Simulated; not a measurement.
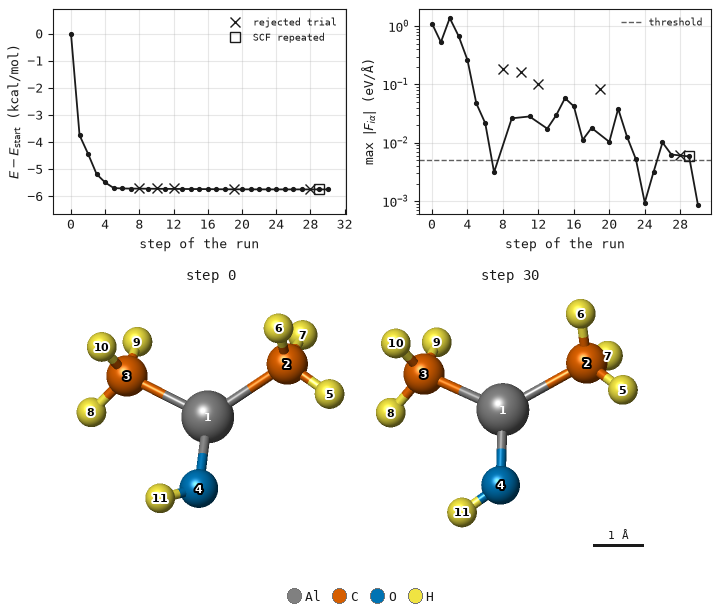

First and last geometry of a relaxation of C$_{2}$H$_{7}$AlO, with the history of the run. The picture is a ball-and-stick view, seen at a tilt.



Method: RKS PBE0-D4/def2-TZVP. Set-up: force threshold 0.005 eV/Å; at most 200 steps.

### Did the run converge, and what did it change?

It converged. Over 24 accepted moves (30 points after the start) the energy falls by 5.75 kcal/mol. The largest force component goes from 1.1 to 0.00086 eV/Å. The line search rejected the trial steps at points 8, 10, 12, 19, 28 of the run, counted from 0. 1 step only repeated the SCF at the same geometry. The forces were under the threshold at step 7 (counted from 0), but the run went on from there. The largest move after the best rigid fit is that of H11, 0.54 Å. By element the largest moves are H 0.54 Å, Al 0.31 Å, C 0.10 Å, O 0.10 Å. Some distances before and after: Al1–O4 1.753 → 1.705 Å, Al1–C2 1.964 → 1.945 Å. Bond angles that change, for instance: C2–Al1–C3 121.0° → 123.9°, C3–Al1–O4 117.3° → 120.2°. Among other motions, groups turn about Al1–O4 by about 40°, Al1–C2 by about 25°.

```
step  E − E(0), kcal/mol  largest force component, eV/Å                         note
   0                0.00                         1.1051                             
   1               -3.75                         0.5313                             
   2               -4.44                         1.3741                             
   3               -5.19                         0.6760                             
   4               -5.49                         0.2628                             
   5               -5.70                         0.0474                             
   6               -5.71                         0.0218                             
   7               -5.72                         0.0031                             
   8               -5.70                         0.1842                     rejected
   9               -5.72                         0.0263                             
  10               -5.71                         0.1664                     rejected
  11               -5.73                         0.0283                             
  12               -5.71                         0.1000                     rejected
  13               -5.73                         0.0175                             
  14               -5.74                         0.0295                             
  15               -5.74                         0.0582                             
  16               -5.74                         0.0423                             
  17               -5.74                         0.0112                             
  18               -5.74                         0.0180                             
  19               -5.74                         0.0841                     rejected
  21               -5.75                         0.0383                             
  22               -5.75                         0.0127                             
  23               -5.75                         0.0052                             
  24               -5.75                         0.0009                             
  25               -5.75                         0.0032                             
  26               -5.75                         0.0101                             
  27               -5.75                         0.0063                             
  28               -5.75                         0.0063                     rejected
  29               -5.75                         0.0058  same geometry, SCF repeated
  30               -5.75                         0.0009
```

Time and hardware: the PBE0-D4/def2-TZVP relaxation behind this (11 atoms in its input) took 84 s (wall time) on 8 threads of Intel Xeon at 2.5 GHz. Launch command: `dft run in.yaml --threads 8 --pin off --events-out ev --progress --plain --max-ram 19148MiB`. The host was shared, and the program was a development build.
